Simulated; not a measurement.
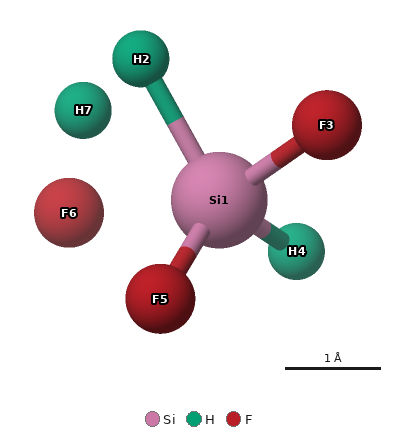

Fig. 1: The starting structure (ball-and-stick view, seen at a tilt; atoms are numbered from 1 in the order of the input). Bond lengths as drawn: F–Si 1.62 to 1.64 Å and H–Si 1.48 to 1.70 Å.

**SiH₃F₃: molecular dynamics (part 1 of 4)**

System: SiH₃F₃.
Method: RKS BLYP-D4/def2-SVP.

It belongs to a series of runs on one base structure; here: dynamics from the highest image of the converged band. Figures and captions count atoms from 1; the log counts them from 0 in places.

Log
```
Engine: dft, x86_64-unknown-linux-gnu
Functional definition: BLYP
  parameter beta = 0.0042
  parameter a = 0.04918
  parameter b = 0.132
  parameter c = 0.2533
  parameter d = 0.349
  exchange = b88_x(beta = beta)
  correlation = lyp_c(a = a, b = b, c = c, d = d)
814 factors; their error is unknown
mean field evaluation 1: about -16064.8462 eV, gradient 5.3e1 eV
mean field evaluation 2: about -16049.6805 eV, gradient 1.1e2 eV
mean field evaluation 4: about -16068.9843 eV, gradient 4.9e0 eV
mean field evaluation 8: about -16068.9626 eV, gradient 1.4e-1 eV
mean field -16068.96264986 eV, -590.5234854482 hartree, gradient 3.3e-5 eV, S^2 0.000000; 0 other end points of the search recorded, 0 dependent functions left out
the calculation of the forces begins
reference -16068.96290094 eV, -590.5234946754 hartree; 22, 22 occupied and 53, 53 virtual orbitals, 814 factors
md step     0: t =     0.00 fs  T =   100.0 K  F+E_penalty+E_count = -16069.17370567 eV  E_kin = 0.064630 eV  conserved = -16069.10907567 eV  (24 SCF iters)
these checks for a lower state are left out or cut short: starts, cluster_reference, orbital_swaps, neighbouring_geometries, increment
814 factors; their error is unknown
mean field evaluation 16: about -16069.0208 eV, gradient 3.3e-1 eV
mean field -16068.96225020 eV, -590.5234707611 hartree, gradient 5.3e-6 eV, S^2 0.000000; 0 other end points of the search recorded, 0 dependent functions left out
the calculation of the forces begins
reference -16068.96250127 eV, -590.5234799879 hartree; 22, 22 occupied and 53, 53 virtual orbitals, 814 factors
md step     1: t =     0.50 fs  T =    99.4 K  F+E_penalty+E_count = -16069.17333993 eV  E_kin = 0.064266 eV  conserved = -16069.10907404 eV  (30 SCF iters)
[... from here on the SCF iterations and repeated set-up lines of each step are left out, up to the last step ...]
md step     2: t =     1.00 fs  T =    97.8 K  F+E_penalty+E_count = -16069.17226257 eV  E_kin = 0.063194 eV  conserved = -16069.10906874 eV  (30 SCF iters)
md step     3: t =     1.50 fs  T =    95.2 K  F+E_penalty+E_count = -16069.17055892 eV  E_kin = 0.061499 eV  conserved = -16069.10906002 eV  (30 SCF iters)
md step     4: t =     2.00 fs  T =    91.8 K  F+E_penalty+E_count = -16069.16836527 eV  E_kin = 0.059316 eV  conserved = -16069.10904943 eV  (30 SCF iters)
md step     5: t =     2.50 fs  T =    87.9 K  F+E_penalty+E_count = -16069.16585189 eV  E_kin = 0.056814 eV  conserved = -16069.10903769 eV  (30 SCF iters)
md step     6: t =     3.00 fs  T =    83.8 K  F+E_penalty+E_count = -16069.16320655 eV  E_kin = 0.054181 eV  conserved = -16069.10902601 eV  (30 SCF iters)
md step     7: t =     3.50 fs  T =    79.8 K  F+E_penalty+E_count = -16069.16061555 eV  E_kin = 0.051600 eV  conserved = -16069.10901548 eV  (22 SCF iters)
md step     8: t =     4.00 fs  T =    76.2 K  F+E_penalty+E_count = -16069.15824701 eV  E_kin = 0.049240 eV  conserved = -16069.10900694 eV  (23 SCF iters)
md step     9: t =     4.50 fs  T =    73.1 K  F+E_penalty+E_count = -16069.15623746 eV  E_kin = 0.047237 eV  conserved = -16069.10900089 eV  (22 SCF iters)
md step    10: t =     5.00 fs  T =    70.7 K  F+E_penalty+E_count = -16069.15468344 eV  E_kin = 0.045686 eV  conserved = -16069.10899758 eV  (22 SCF iters)
md step    11: t =     5.50 fs  T =    69.1 K  F+E_penalty+E_count = -16069.15363791 eV  E_kin = 0.044641 eV  conserved = -16069.10899690 eV  (23 SCF iters)
md step    12: t =     6.00 fs  T =    68.3 K  F+E_penalty+E_count = -16069.15311205 eV  E_kin = 0.044114 eV  conserved = -16069.10899849 eV  (23 SCF iters)
md step    13: t =     6.50 fs  T =    68.2 K  F+E_penalty+E_count = -16069.15308163 eV  E_kin = 0.044080 eV  conserved = -16069.10900172 eV  (30 SCF iters)
md step    14: t =     7.00 fs  T =    68.8 K  F+E_penalty+E_count = -16069.15349734 eV  E_kin = 0.044492 eV  conserved = -16069.10900579 eV  (30 SCF iters)
md step    15: t =     7.50 fs  T =    70.1 K  F+E_penalty+E_count = -16069.15429818 eV  E_kin = 0.045288 eV  conserved = -16069.10900988 eV  (31 SCF iters)
md step    16: t =     8.00 fs  T =    71.8 K  F+E_penalty+E_count = -16069.15542621 eV  E_kin = 0.046413 eV  conserved = -16069.10901279 eV  (30 SCF iters)
md step    17: t =     8.50 fs  T =    74.0 K  F+E_penalty+E_count = -16069.15684281 eV  E_kin = 0.047829 eV  conserved = -16069.10901371 eV  (25 SCF iters)
md step    18: t =     9.00 fs  T =    76.6 K  F+E_penalty+E_count = -16069.15854282 eV  E_kin = 0.049531 eV  conserved = -16069.10901192 eV  (30 SCF iters)
md step    19: t =     9.50 fs  T =    79.8 K  F+E_penalty+E_count = -16069.16056579 eV  E_kin = 0.051559 eV  conserved = -16069.10900702 eV  (30 SCF iters)
md step    20: t =    10.00 fs  T =    83.6 K  F+E_penalty+E_count = -16069.16300148 eV  E_kin = 0.054002 eV  conserved = -16069.10899906 eV  (29 SCF iters)
md step    21: t =    10.50 fs  T =    88.2 K  F+E_penalty+E_count = -16069.16598790 eV  E_kin = 0.056999 eV  conserved = -16069.10898868 eV  (29 SCF iters)
md step    22: t =    11.00 fs  T =    94.0 K  F+E_penalty+E_count = -16069.16970037 eV  E_kin = 0.060723 eV  conserved = -16069.10897704 eV  (29 SCF iters)
md step    23: t =    11.50 fs  T =   101.1 K  F+E_penalty+E_count = -16069.17433232 eV  E_kin = 0.065367 eV  conserved = -16069.10896572 eV  (28 SCF iters)
md step    24: t =    12.00 fs  T =   110.0 K  F+E_penalty+E_count = -16069.18006972 eV  E_kin = 0.071113 eV  conserved = -16069.10895642 eV  (29 SCF iters)
md step    25: t =    12.50 fs  T =   120.9 K  F+E_penalty+E_count = -16069.18706446 eV  E_kin = 0.078114 eV  conserved = -16069.10895025 eV  (29 SCF iters)
md step    26: t =    13.00 fs  T =   133.8 K  F+E_penalty+E_count = -16069.19541475 eV  E_kin = 0.086467 eV  conserved = -16069.10894806 eV  (28 SCF iters)
md step    27: t =    13.50 fs  T =   148.9 K  F+E_penalty+E_count = -16069.20515813 eV  E_kin = 0.096209 eV  conserved = -16069.10894881 eV  (28 SCF iters)
md step    28: t =    14.00 fs  T =   166.1 K  F+E_penalty+E_count = -16069.21628658 eV  E_kin = 0.107336 eV  conserved = -16069.10895023 eV  (28 SCF iters)
md step    29: t =    14.50 fs  T =   185.4 K  F+E_penalty+E_count = -16069.22878152 eV  E_kin = 0.119832 eV  conserved = -16069.10894951 eV  (28 SCF iters)
md step    30: t =    15.00 fs  T =   206.9 K  F+E_penalty+E_count = -16069.24266138 eV  E_kin = 0.133718 eV  conserved = -16069.10894342 eV  (28 SCF iters)
md step    31: t =    15.50 fs  T =   230.7 K  F+E_penalty+E_count = -16069.25803068 eV  E_kin = 0.149101 eV  conserved = -16069.10892993 eV  (28 SCF iters)
md step    32: t =    16.00 fs  T =   257.2 K  F+E_penalty+E_count = -16069.27511286 eV  E_kin = 0.166204 eV  conserved = -16069.10890882 eV  (27 SCF iters)
md step    33: t =    16.50 fs  T =   286.8 K  F+E_penalty+E_count = -16069.29425400 eV  E_kin = 0.185371 eV  conserved = -16069.10888255 eV  (27 SCF iters)
md step    34: t =    17.00 fs  T =   320.3 K  F+E_penalty+E_count = -16069.31588804 eV  E_kin = 0.207033 eV  conserved = -16069.10885538 eV  (27 SCF iters, 3 dispersion substeps)
md step    35: t =    17.50 fs  T =   358.4 K  F+E_penalty+E_count = -16069.34046855 eV  E_kin = 0.231634 eV  conserved = -16069.10883464 eV  (26 SCF iters, 3 dispersion substeps)
md step    36: t =    18.00 fs  T =   401.6 K  F+E_penalty+E_count = -16069.36836823 eV  E_kin = 0.259540 eV  conserved = -16069.10882848 eV  (27 SCF iters, 3 dispersion substeps)
md step    37: t =    18.50 fs  T =   450.1 K  F+E_penalty+E_count = -16069.39976654 eV  E_kin = 0.290922 eV  conserved = -16069.10884420 eV  (28 SCF iters, 3 dispersion substeps)
md step    38: t =    19.00 fs  T =   503.9 K  F+E_penalty+E_count = -16069.43454916 eV  E_kin = 0.325663 eV  conserved = -16069.10888583 eV  (27 SCF iters, 3 dispersion substeps)
md step    39: t =    19.50 fs  T =   562.1 K  F+E_penalty+E_count = -16069.47226461 eV  E_kin = 0.363317 eV  conserved = -16069.10894764 eV  (28 SCF iters, 3 dispersion substeps)
md step    40: t =    20.00 fs  T =   623.9 K  F+E_penalty+E_count = -16069.51221657 eV  E_kin = 0.403204 eV  conserved = -16069.10901297 eV  (28 SCF iters, 3 dispersion substeps)
md step    41: t =    20.50 fs  T =   688.0 K  F+E_penalty+E_count = -16069.55373203 eV  E_kin = 0.444677 eV  conserved = -16069.10905544 eV  (28 SCF iters, 3 dispersion substeps)
md step    42: t =    21.00 fs  T =   754.3 K  F+E_penalty+E_count = -16069.59655052 eV  E_kin = 0.487498 eV  conserved = -16069.10905230 eV  (27 SCF iters, 3 dispersion substeps)
md step    43: t =    21.50 fs  T =   823.3 K  F+E_penalty+E_count = -16069.64110544 eV  E_kin = 0.532100 eV  conserved = -16069.10900504 eV  (28 SCF iters, 3 dispersion substeps)
md step    44: t =    22.00 fs  T =   896.5 K  F+E_penalty+E_count = -16069.68837536 eV  E_kin = 0.579424 eV  conserved = -16069.10895151 eV  (29 SCF iters, 3 dispersion substeps)
md step    45: t =    22.50 fs  T =   975.1 K  F+E_penalty+E_count = -16069.73918399 eV  E_kin = 0.630237 eV  conserved = -16069.10894733 eV  (28 SCF iters, 3 dispersion substeps)
md step    46: t =    23.00 fs  T =  1058.9 K  F+E_penalty+E_count = -16069.79336026 eV  E_kin = 0.684339 eV  conserved = -16069.10902145 eV  (27 SCF iters, 3 dispersion substeps)
md step    47: t =    23.50 fs  T =  1145.5 K  F+E_penalty+E_count = -16069.84947492 eV  E_kin = 0.740328 eV  conserved = -16069.10914741 eV  (27 SCF iters, 3 dispersion substeps)
md step    48: t =    24.00 fs  T =  1231.9 K  F+E_penalty+E_count = -16069.90541897 eV  E_kin = 0.796157 eV  conserved = -16069.10926166 eV  (27 SCF iters, 3 dispersion substeps)
md step    49: t =    24.50 fs  T =  1315.3 K  F+E_penalty+E_count = -16069.95939371 eV  E_kin = 0.850083 eV  conserved = -16069.10931090 eV  (27 SCF iters, 3 dispersion substeps)
md step    50: t =    25.00 fs  T =  1394.7 K  F+E_penalty+E_count = -16070.01066045 eV  E_kin = 0.901376 eV  conserved = -16069.10928396 eV  (27 SCF iters, 3 dispersion substeps)
md step    51: t =    25.50 fs  T =  1470.6 K  F+E_penalty+E_count = -16070.05965683 eV  E_kin = 0.950446 eV  conserved = -16069.10921088 eV  (28 SCF iters, 3 dispersion substeps)
md step    52: t =    26.00 fs  T =  1544.8 K  F+E_penalty+E_count = -16070.10751742 eV  E_kin = 0.998379 eV  conserved = -16069.10913885 eV  (27 SCF iters, 3 dispersion substeps)
md step    53: t =    26.50 fs  T =  1618.8 K  F+E_penalty+E_count = -16070.15535205 eV  E_kin = 1.046244 eV  conserved = -16069.10910783 eV  (27 SCF iters, 3 dispersion substeps)
md step    54: t =    27.00 fs  T =  1693.5 K  F+E_penalty+E_count = -16070.20364858 eV  E_kin = 1.094510 eV  conserved = -16069.10913851 eV  (26 SCF iters, 3 dispersion substeps)
md step    55: t =    27.50 fs  T =  1768.1 K  F+E_penalty+E_count = -16070.25197947 eV  E_kin = 1.142754 eV  conserved = -16069.10922506 eV  (27 SCF iters, 3 dispersion substeps)
md step    56: t =    28.00 fs  T =  1840.9 K  F+E_penalty+E_count = -16070.29908089 eV  E_kin = 1.189746 eV  conserved = -16069.10933522 eV  (28 SCF iters, 3 dispersion substeps)
md step    57: t =    28.50 fs  T =  1909.2 K  F+E_penalty+E_count = -16070.34333889 eV  E_kin = 1.233923 eV  conserved = -16069.10941615 eV  (28 SCF iters, 3 dispersion substeps)
md step    58: t =    29.00 fs  T =  1971.5 K  F+E_penalty+E_count = -16070.38359415 eV  E_kin = 1.274174 eV  conserved = -16069.10941969 eV  (28 SCF iters, 3 dispersion substeps)
md step    59: t =    29.50 fs  T =  2027.7 K  F+E_penalty+E_count = -16070.41986047 eV  E_kin = 1.310520 eV  conserved = -16069.10934069 eV  (28 SCF iters, 3 dispersion substeps)
md step    60: t =    30.00 fs  T =  2079.7 K  F+E_penalty+E_count = -16070.45337678 eV  E_kin = 1.344140 eV  conserved = -16069.10923717 eV  (28 SCF iters, 3 dispersion substeps)
md step    61: t =    30.50 fs  T =  2129.9 K  F+E_penalty+E_count = -16070.48572585 eV  E_kin = 1.376529 eV  conserved = -16069.10919672 eV  (27 SCF iters, 3 dispersion substeps)
md step    62: t =    31.00 fs  T =  2179.0 K  F+E_penalty+E_count = -16070.51753791 eV  E_kin = 1.408274 eV  conserved = -16069.10926411 eV  (28 SCF iters, 3 dispersion substeps)
md step    63: t =    31.50 fs  T =  2225.7 K  F+E_penalty+E_count = -16070.54784146 eV  E_kin = 1.438442 eV  conserved = -16069.10939905 eV  (28 SCF iters, 3 dispersion substeps)
md step    64: t =    32.00 fs  T =  2267.0 K  F+E_penalty+E_count = -16070.57466226 eV  E_kin = 1.465149 eV  conserved = -16069.10951283 eV  (27 SCF iters, 3 dispersion substeps)
md step    65: t =    32.50 fs  T =  2300.5 K  F+E_penalty+E_count = -16070.59635618 eV  E_kin = 1.486818 eV  conserved = -16069.10953839 eV  (28 SCF iters, 3 dispersion substeps)
md step    66: t =    33.00 fs  T =  2325.8 K  F+E_penalty+E_count = -16070.61262403 eV  E_kin = 1.503153 eV  conserved = -16069.10947136 eV  (28 SCF iters, 3 dispersion substeps)
md step    67: t =    33.50 fs  T =  2344.5 K  F+E_penalty+E_count = -16070.62459026 eV  E_kin = 1.515234 eV  conserved = -16069.10935619 eV  (28 SCF iters, 3 dispersion substeps)
md step    68: t =    34.00 fs  T =  2359.4 K  F+E_penalty+E_count = -16070.63412197 eV  E_kin = 1.524872 eV  conserved = -16069.10925027 eV  (28 SCF iters, 3 dispersion substeps)
md step    69: t =    34.50 fs  T =  2373.1 K  F+E_penalty+E_count = -16070.64294814 eV  E_kin = 1.533754 eV  conserved = -16069.10919367 eV  (27 SCF iters, 3 dispersion substeps)
md step    70: t =    35.00 fs  T =  2387.2 K  F+E_penalty+E_count = -16070.65203900 eV  E_kin = 1.542840 eV  conserved = -16069.10919882 eV  (28 SCF iters, 3 dispersion substeps)
md step    71: t =    35.50 fs  T =  2401.6 K  F+E_penalty+E_count = -16070.66140865 eV  E_kin = 1.552161 eV  conserved = -16069.10924745 eV  (28 SCF iters, 3 dispersion substeps)
md step    72: t =    36.00 fs  T =  2415.4 K  F+E_penalty+E_count = -16070.67037227 eV  E_kin = 1.561076 eV  conserved = -16069.10929610 eV  (28 SCF iters, 3 dispersion substeps)
md step    73: t =    36.50 fs  T =  2427.5 K  F+E_penalty+E_count = -16070.67821218 eV  E_kin = 1.568922 eV  conserved = -16069.10928975 eV  (25 SCF iters, 3 dispersion substeps)
md step    74: t =    37.00 fs  T =  2438.2 K  F+E_penalty+E_count = -16070.68501950 eV  E_kin = 1.575823 eV  conserved = -16069.10919650 eV  (28 SCF iters, 3 dispersion substeps)
md step    75: t =    37.50 fs  T =  2449.6 K  F+E_penalty+E_count = -16070.69219952 eV  E_kin = 1.583165 eV  conserved = -16069.10903477 eV  (28 SCF iters, 3 dispersion substeps)
md step    76: t =    38.00 fs  T =  2465.3 K  F+E_penalty+E_count = -16070.70217651 eV  E_kin = 1.593295 eV  conserved = -16069.10888111 eV  (28 SCF iters, 3 dispersion substeps)
md step    77: t =    38.50 fs  T =  2488.7 K  F+E_penalty+E_count = -16070.71725237 eV  E_kin = 1.608431 eV  conserved = -16069.10882139 eV  (27 SCF iters, 3 dispersion substeps)
md step    78: t =    39.00 fs  T =  2521.2 K  F+E_penalty+E_count = -16070.73833955 eV  E_kin = 1.629458 eV  conserved = -16069.10888184 eV  (27 SCF iters, 3 dispersion substeps)
md step    79: t =    39.50 fs  T =  2561.6 K  F+E_penalty+E_count = -16070.76458516 eV  E_kin = 1.655579 eV  conserved = -16069.10900615 eV  (28 SCF iters, 3 dispersion substeps)
md step    80: t =    40.00 fs  T =  2607.3 K  F+E_penalty+E_count = -16070.79420256 eV  E_kin = 1.685097 eV  conserved = -16069.10910602 eV  (28 SCF iters, 3 dispersion substeps)
md step    81: t =    40.50 fs  T =  2656.1 K  F+E_penalty+E_count = -16070.82576529 eV  E_kin = 1.716632 eV  conserved = -16069.10913330 eV  (28 SCF iters, 3 dispersion substeps)
md step    82: t =    41.00 fs  T =  2707.5 K  F+E_penalty+E_count = -16070.85893704 eV  E_kin = 1.749837 eV  conserved = -16069.10910049 eV  (28 SCF iters, 3 dispersion substeps)
md step    83: t =    41.50 fs  T =  2762.2 K  F+E_penalty+E_count = -16070.89428685 eV  E_kin = 1.785229 eV  conserved = -16069.10905771 eV  (27 SCF iters, 3 dispersion substeps)
md step    84: t =    42.00 fs  T =  2821.4 K  F+E_penalty+E_count = -16070.93252269 eV  E_kin = 1.823467 eV  conserved = -16069.10905536 eV  (28 SCF iters, 3 dispersion substeps)
md step    85: t =    42.50 fs  T =  2885.0 K  F+E_penalty+E_count = -16070.97370625 eV  E_kin = 1.864585 eV  conserved = -16069.10912077 eV  (28 SCF iters, 3 dispersion substeps)
md step    86: t =    43.00 fs  T =  2951.5 K  F+E_penalty+E_count = -16071.01681559 eV  E_kin = 1.907564 eV  conserved = -16069.10925203 eV  (28 SCF iters, 3 dispersion substeps)
md step    87: t =    43.50 fs  T =  3017.7 K  F+E_penalty+E_count = -16071.05976479 eV  E_kin = 1.950347 eV  conserved = -16069.10941796 eV  (27 SCF iters, 3 dispersion substeps)
md step    88: t =    44.00 fs  T =  3079.6 K  F+E_penalty+E_count = -16071.09988972 eV  E_kin = 1.990326 eV  conserved = -16069.10956330 eV  (27 SCF iters, 3 dispersion substeps)
md step    89: t =    44.50 fs  T =  3133.5 K  F+E_penalty+E_count = -16071.13481072 eV  E_kin = 2.025181 eV  conserved = -16069.10962940 eV  (27 SCF iters, 3 dispersion substeps)
md step    90: t =    45.00 fs  T =  3177.7 K  F+E_penalty+E_count = -16071.16334356 eV  E_kin = 2.053754 eV  conserved = -16069.10958971 eV  (26 SCF iters, 3 dispersion substeps)
md step    91: t =    45.50 fs  T =  3212.8 K  F+E_penalty+E_count = -16071.18590457 eV  E_kin = 2.076425 eV  conserved = -16069.10947971 eV  (26 SCF iters, 3 dispersion substeps)
md step    92: t =    46.00 fs  T =  3240.9 K  F+E_penalty+E_count = -16071.20397709 eV  E_kin = 2.094591 eV  conserved = -16069.10938618 eV  (25 SCF iters, 3 dispersion substeps)
md step    93: t =    46.50 fs  T =  3263.9 K  F+E_penalty+E_count = -16071.21884402 eV  E_kin = 2.109462 eV  conserved = -16069.10938203 eV  (25 SCF iters, 3 dispersion substeps)
md step    94: t =    47.00 fs  T =  3281.9 K  F+E_penalty+E_count = -16071.23052721 eV  E_kin = 2.121063 eV  conserved = -16069.10946437 eV  (25 SCF iters, 3 dispersion substeps)
md step    95: t =    47.50 fs  T =  3293.0 K  F+E_penalty+E_count = -16071.23782986 eV  E_kin = 2.128271 eV  conserved = -16069.10955910 eV  (27 SCF iters, 3 dispersion substeps)
md step    96: t =    48.00 fs  T =  3295.4 K  F+E_penalty+E_count = -16071.23941595 eV  E_kin = 2.129830 eV  conserved = -16069.10958639 eV  (26 SCF iters, 3 dispersion substeps)
md step    97: t =    48.50 fs  T =  3288.7 K  F+E_penalty+E_count = -16071.23497705 eV  E_kin = 2.125456 eV  conserved = -16069.10952092 eV  (27 SCF iters, 3 dispersion substeps)
md step    98: t =    49.00 fs  T =  3274.4 K  F+E_penalty+E_count = -16071.22561904 eV  E_kin = 2.116223 eV  conserved = -16069.10939616 eV  (27 SCF iters, 3 dispersion substeps)
md step    99: t =    49.50 fs  T =  3255.6 K  F+E_penalty+E_count = -16071.21336287 eV  E_kin = 2.104093 eV  conserved = -16069.10927009 eV  (28 SCF iters, 3 dispersion substeps)
md step   100: t =    50.00 fs  T =  3235.4 K  F+E_penalty+E_count = -16071.20023116 eV  E_kin = 2.091037 eV  conserved = -16069.10919427 eV  (28 SCF iters, 3 dispersion substeps)
md step   101: t =    50.50 fs  T =  3215.6 K  F+E_penalty+E_count = -16071.18743948 eV  E_kin = 2.078246 eV  conserved = -16069.10919348 eV  (28 SCF iters, 3 dispersion substeps)
md step   102: t =    51.00 fs  T =  3196.3 K  F+E_penalty+E_count = -16071.17500244 eV  E_kin = 2.065742 eV  conserved = -16069.10926011 eV  (27 SCF iters, 3 dispersion substeps)
md step   103: t =    51.50 fs  T =  3175.8 K  F+E_penalty+E_count = -16071.16184842 eV  E_kin = 2.052492 eV  conserved = -16069.10935601 eV  (27 SCF iters, 3 dispersion substeps)
md step   104: t =    52.00 fs  T =  3151.8 K  F+E_penalty+E_count = -16071.14641986 eV  E_kin = 2.036997 eV  conserved = -16069.10942313 eV  (27 SCF iters, 3 dispersion substeps)
md step   105: t =    52.50 fs  T =  3122.6 K  F+E_penalty+E_count = -16071.12757796 eV  E_kin = 2.018166 eV  conserved = -16069.10941174 eV  (27 SCF iters, 3 dispersion substeps)
md step   106: t =    53.00 fs  T =  3088.4 K  F+E_penalty+E_count = -16071.10537540 eV  E_kin = 1.996060 eV  conserved = -16069.10931576 eV  (28 SCF iters, 3 dispersion substeps)
md step   107: t =    53.50 fs  T =  3051.1 K  F+E_penalty+E_count = -16071.08114574 eV  E_kin = 1.971954 eV  conserved = -16069.10919155 eV  (27 SCF iters, 3 dispersion substeps)
md step   108: t =    54.00 fs  T =  3013.4 K  F+E_penalty+E_count = -16071.05666308 eV  E_kin = 1.947535 eV  conserved = -16069.10912772 eV  (27 SCF iters, 3 dispersion substeps)
```

Timing: the BLYP-D4/def2-SVP dynamics run behind this (7 atoms in its input) needed 2.2 min on one thread of AMD EPYC 9R45 (Zen 5), with a peak memory of 0.14 GiB. The command was `dft run input.yaml --threads 1 --pin off --max-ram 2048MiB --backend cpu --events-out ev --progress --plain --runs-dir out`. The host was shared, so the time is rough. The program was a development build.
